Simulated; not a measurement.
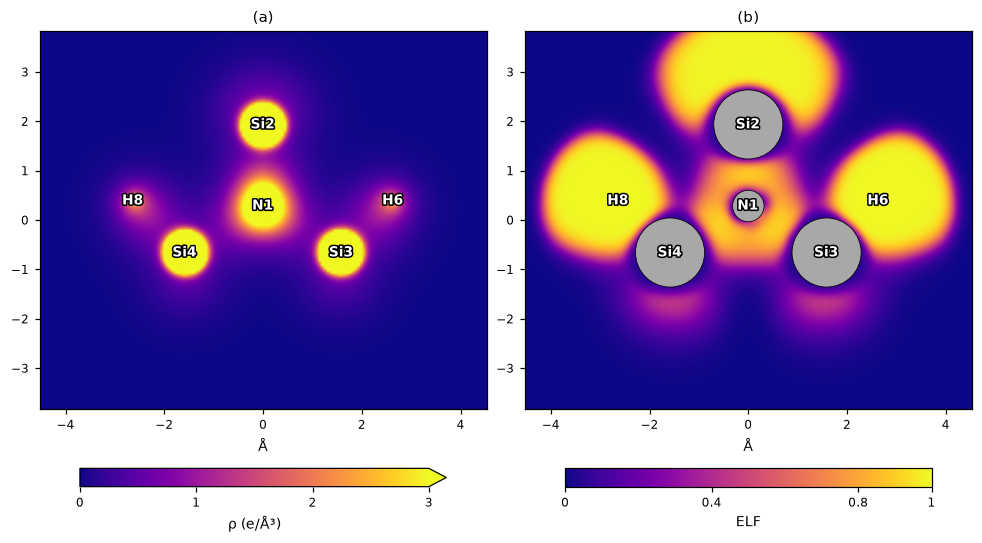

Figure. H₆NSi₃ (SMILES [Si]=[N+]([SiH3])[SiH3]) (charge +1). (a) total electron density; (b) ELF on the plane of atoms N1, Si4 and H8. Grey discs cover the atomic cores in the ELF map.

Geometry: B3LYP/6-31G*.

Computed with isolated molecule in a Gaussian basis; Kohn-Sham density functional theory, functional PBE0.

The calculation's input:

```
crystal:
  periodic: [false, false, false]
  atoms:
    - {symbol: N, position_ang: [-1.667192, -0.872878, 0.205121]}
    - {symbol: Si, position_ang: [-2.271904, -0.160162, 1.566388]}
    - {symbol: Si, position_ang: [-2.627479, -2.171368, -0.684893]}
    - {symbol: Si, position_ang: [-0.016247, -0.388219, -0.458095]}
    - {symbol: H, position_ang: [-1.798223, -3.390530, -0.655469]}
    - {symbol: H, position_ang: [-3.873881, -2.310675, 0.103408]}
    - {symbol: H, position_ang: [-2.870043, -1.647836, -2.042084]}
    - {symbol: H, position_ang: [0.464922, 0.652008, 0.480398]}
    - {symbol: H, position_ang: [-0.254828, 0.138264, -1.814848]}
    - {symbol: H, position_ang: [0.813958, -1.606736, -0.428753]}
basis:
  gaussian: {orbitals: def2-TZVPD}
total_charge: 1
hamiltonian: {xc: pbe0}
output: {forces: true, orbitals: {seedname: orbitals}}
```

Run with:

```sh
dft run input.yaml --threads 1 --pin off --max-ram 2610MiB --events-out events.jsonl --progress --plain --runs-dir runs
```

Describe what can be read from this map.

The plane passes through N, Si and H nuclei.
Si–N (1.65 Å): ρ at the midpoint is about 1.3 e/Å³; the ELF peaks at about 0.90 between the atoms, as expected for a short, strongly polar bond.
Si–H (1.48 Å): ρ at the midpoint is about 0.83 e/Å³; the ELF climbs to about 1 towards the hydrogen, as it does in any bond to H.
Si–N (1.84 Å): ρ is about 0.84 e/Å³ halfway; the ELF peaks at about 0.90 between the atoms; a shared but strongly polarised pair.
The ELF also peaks beside Si2, away from the bonds: lone-pair regions.

Run time: the run behind this (10 atoms in its input) needed 8.7 s of wall time on one thread of Intel Xeon 6975P-C (Granite Rapids). The host was shared, so the time is rough. The program was a development build.
